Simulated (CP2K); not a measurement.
# 4-ethynylpyridine: bond lengths and angles

4-ethynylpyridine (C₇H₅N), its geometry optimised with PBE in CP2K. Hydrogen atoms carry no label.

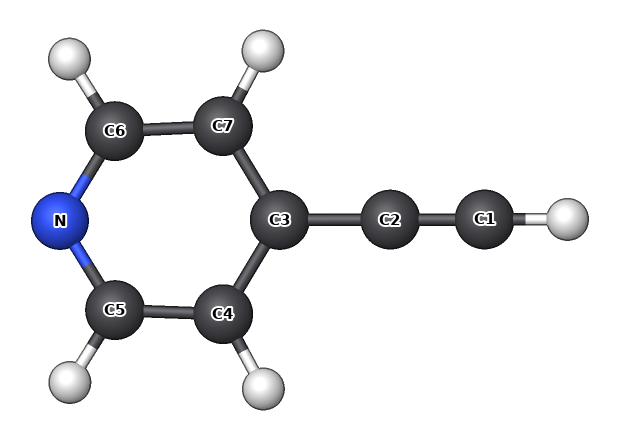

All atoms other than hydrogen lie in one plane, to within 0.01 Å. Among the bonds without hydrogen the shortest is a C–C bond with 1.214 Å, the longest a C–C bond with 1.425 Å.

```
 bond  length (Å)
C1–C2       1.214
C2–C3       1.425
C3–C4       1.408
C3–C7       1.407
C4–C5       1.394
 C5–N       1.345
 N–C6       1.347
C6–C7       1.395
```

| angle | degrees |
| --- | --- |
| C1–C2–C3 | 179.9 |
| C2–C3–C4 | 121.2 |
| C2–C3–C7 | 121.3 |
| C4–C3–C7 | 117.4 |
| C3–C4–C5 | 118.9 |
| C4–C5–N | 124.1 |
| C5–N–C6 | 116.5 |
| N–C6–C7 | 124.2 |
| C3–C7–C6 | 118.9 |

Measured cost: 4.1 min on 2 threads of Arm Neoverse V1, shared host (CP2K, relaxation, PBE, C7H5N, 13 atoms, basis TZV2P-MOLOPT).
